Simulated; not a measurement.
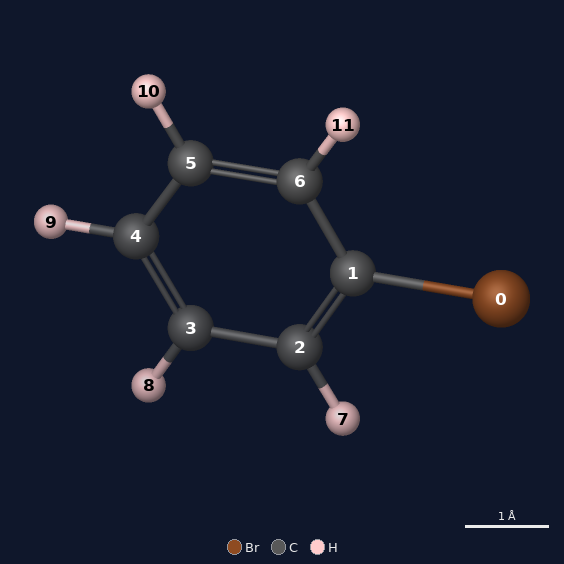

The picture shows the input geometry. Atoms are numbered from 0, in the order of the input.

The calculation was set up as follows.

```yaml
crystal:
  periodic: [false, false, false]
  atoms:
    - {symbol: Br, position_ang: [-0.069860, -3.182605, -0.311922]}
    - {symbol: C, position_ang: [-0.024726, -1.303251, -0.125778]}
    - {symbol: C, position_ang: [-0.856738, -0.692992, 0.798370]}
    - {symbol: C, position_ang: [-0.817905, 0.687144, 0.929214]}
    - {symbol: C, position_ang: [0.041202, 1.443413, 0.146241]}
    - {symbol: C, position_ang: [0.867056, 0.815365, -0.773855]}
    - {symbol: C, position_ang: [0.839664, -0.563898, -0.916284]}
    - {symbol: H, position_ang: [-1.524801, -1.289437, 1.406240]}
    - {symbol: H, position_ang: [-1.466413, 1.170876, 1.650510]}
    - {symbol: H, position_ang: [0.067071, 2.521298, 0.252988]}
    - {symbol: H, position_ang: [1.541177, 1.399747, -1.389393]}
    - {symbol: H, position_ang: [1.481474, -1.060660, -1.632430]}
basis:
  gaussian: {orbitals: def2-SVP}
hamiltonian: {xc: {name: r2SCAN}}
md: {timestep: 1 fs, n_steps: 50, ensemble: nvt_langevin, temperature: 1000, initial_velocities: maxwell_boltzmann, friction: 0.01, seed: 699}
```

Command:

```sh
dft run in.yaml --threads 2 --pin off --events-out ev --progress --plain --max-ram 22528MiB --backend cpu
```

Output (its end):

```
mean field -76331.99375134 eV, -2805.1490306782 hartree, gradient 2.6e-5 eV, S^2 0.000000; 1 other end points of the search recorded, 0 dependent functions left out
the calculation of the forces begins
reference -76331.99376083 eV, -2805.1490310267 hartree; 38, 38 occupied and 103, 103 virtual orbitals, 1583 factors
md step    50: t =    50.00 fs  T =   622.9 K  F+E_penalty+E_count = -76331.99375134 eV  E_kin = 0.966182 eV  (53 SCF iters)
Total energy: -76331.99376083 eV, -2805.1490310267 hartree
Atom 0 at    -0.302206    -3.257758    -0.209597 Å, force     0.223489     1.373834     0.037196 eV/Å
Atom 1 at    -0.084336    -1.299617    -0.028392 Å, force     1.324170     0.675745    -2.107995 eV/Å
Atom 2 at    -0.980455    -0.590043     0.757747 Å, force     0.090663     0.687824     1.317497 eV/Å
Atom 3 at    -0.746994     0.779649     1.073379 Å, force     0.322323     0.316021    -2.065677 eV/Å
Atom 4 at     0.354343     1.461456     0.435515 Å, force    -1.656150    -1.943844     0.222110 eV/Å
Atom 5 at     1.109256     0.812596    -0.560580 Å, force    -2.084527    -2.520474     1.515703 eV/Å
Atom 6 at     0.910538    -0.580764    -0.859108 Å, force    -2.253612     0.560086     3.641001 eV/Å
Atom 7 at    -1.799509    -1.087712     1.292868 Å, force     0.026741    -0.108914    -0.303701 eV/Å
Atom 8 at    -1.601352     1.373044     1.482462 Å, force     0.913280    -0.436150     0.466492 eV/Å
Atom 9 at     0.553804     2.479356     0.698875 Å, force     0.122333     0.896719    -0.001361 eV/Å
Atom 10 at     1.803388     1.408745    -1.039159 Å, force     1.975122     1.032867    -1.427768 eV/Å
Atom 11 at     1.550744    -1.189805    -1.429427 Å, force     0.996168    -0.533715    -1.293498 eV/Å
Dipole moment:     0.029731     0.391495     0.023226 e Å
```

Self-consistency was reached.

The run behind this (12 atoms in its input) took 4.6 min of wall time on 2 threads of AMD EPYC 7R13. The host was shared, so the time is rough. The program was a development build.
